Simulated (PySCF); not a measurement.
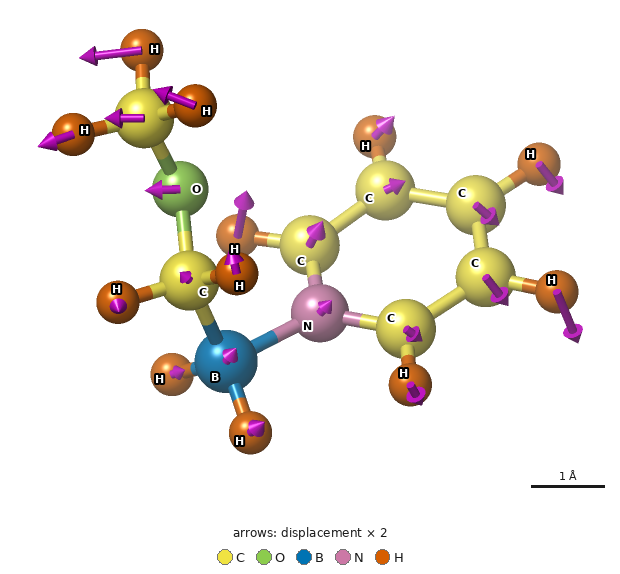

This is a relaxation of C$_{7}$H$_{12}$BNO. The starting structure is drawn; purple arrows show the displacements, magnified 2 times. The two geometries are superimposed by the best rigid fit.

A ball-and-stick model, seen at a tilt.

The start comes from GFN2-xTB. Its atoms were then displaced at random by about 0.01 Å.

Level of theory: PBE0-D3(BJ)/def2-SVP geometry optimisation, gas phase in PySCF. 

Describe the change and its energy.

After 9 geometry steps the energy has fallen by 18.9 kJ/mol. The atom that moves furthest after the best rigid fit is an H atom (0.50 Å). Largest moves by element: H 0.50 Å, C 0.31 Å, O 0.25 Å, B 0.15 Å, N 0.14 Å. Among the contacts that change: C–H 1.068 → 1.109 Å, B–H 1.186 → 1.226 Å, C–N 1.314 → 1.339 Å, B–N 1.580 → 1.603 Å. Among the angles between lasting bonds that change: H–C–H 112.4° → 107.3°, C–B–N 101.9° → 106.9°, O–C–H 105.6° → 108.5°. The run took 3.6 min on 1 thread of Arm Neoverse V2, with other jobs on the host.
